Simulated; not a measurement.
This input was run:

```
crystal:
  lattice:
    - [-1.5850229107, 1.5850229107, 7.9264058657]
    - [1.5850229107, -1.5850229107, 7.9264058657]
    - [1.5850229107, 1.5850229107, -7.9264058657]
  atoms:
    - { symbol: Mo, position: [0.9005359779, 0.9005359779, 0.0] }
    - { symbol: Mo, position: [0.5, 0.5, 0.0] }
    - { symbol: Mo, position: [0.0994640221, 0.0994640221, 0.0] }
    - { symbol: W, position: [0.6995815594, 0.6995815594, 0.0] }
    - { symbol: W, position: [0.3004184406, 0.3004184406, 0.0] }
basis:
  ecutwfc: 420
kpoints:
  mp_grid: { grid: [16, 16, 16] }
  band_path:
    path:
      - [[0.0, 0.0, 0.0], [0.0, 0.0, 0.5], [0.25, 0.25, 0.25], [0.0, 0.5, 0.0], [0.0, 0.0, 0.0], [0.5, 0.5, -0.5], [0.25999674, 0.74000326, -0.25999674]]
      - [[-0.25999674, 0.25999674, 0.25999674], [0.0, 0.0, 0.0]]
      - [[0.0, 0.0, 0.5], [-0.01999348, 0.01999348, 0.5]]
      - [[0.5, 0.5, -0.01999348], [0.5, 0.5, -0.5]]
    npoints: 10
hamiltonian:
  xc: pbe
scf:
  occupations: { method: gaussian, width: 0.1 }
output:
  forces: true
  stress: true
  eigenvalues: true
  populations: true
  dos: { projected: true, de: 0.02 }
  bader: false
  write_density: true
  write_potential: true
  elf: true
  volumetric_format: npy
magnetization:
  noncollinear: true
  spin_orbit: true
```

Run as:
```bash
dft run input.yaml --threads 4 --pin off --max-ram 8192MiB --backend cpu --events-out ev --progress --plain --runs-dir out
```

What does the calculation give for the electronic structure? The path is Γ–X–P–N–Γ–M–S|S0–Γ|X–R|G–M.

A metal: 8 spinor bands cross the Fermi level along this path (the two partners of a degenerate pair count as two). The density of states at the Fermi level is about 2.7 per eV and cell (mean within 0.25 eV), or 0.54 per atom. By projected weight, the states within 0.3 eV of the Fermi level are Mo (65 %) and W (35 %).

The structure is an invented one, so it need not be a known or stable phase.

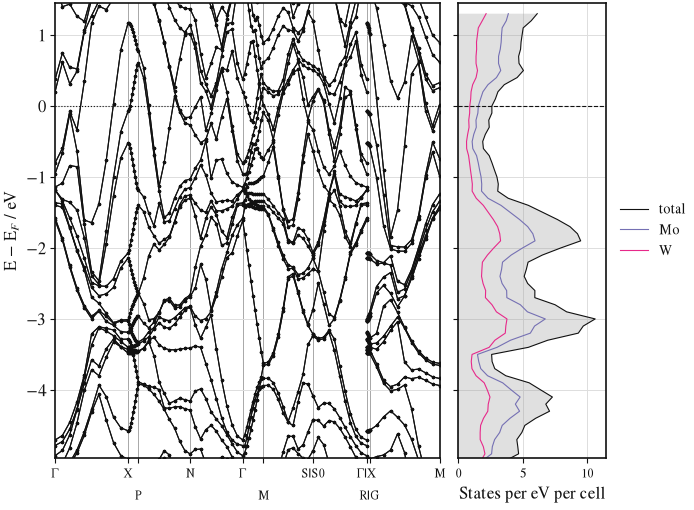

Band structure and density of states. Energies are counted from the Fermi level. The partial curves are projected on Löwdin-orthogonalised atomic shells.

The PBE single point with spin-orbit coupling behind this (5 atoms in its input) took 2.9 min of wall time on 4 threads of Intel Xeon Platinum 8375C (Ice Lake), with a peak memory of 3.1 GiB. The host was shared, so the time is rough. The program was a development build.
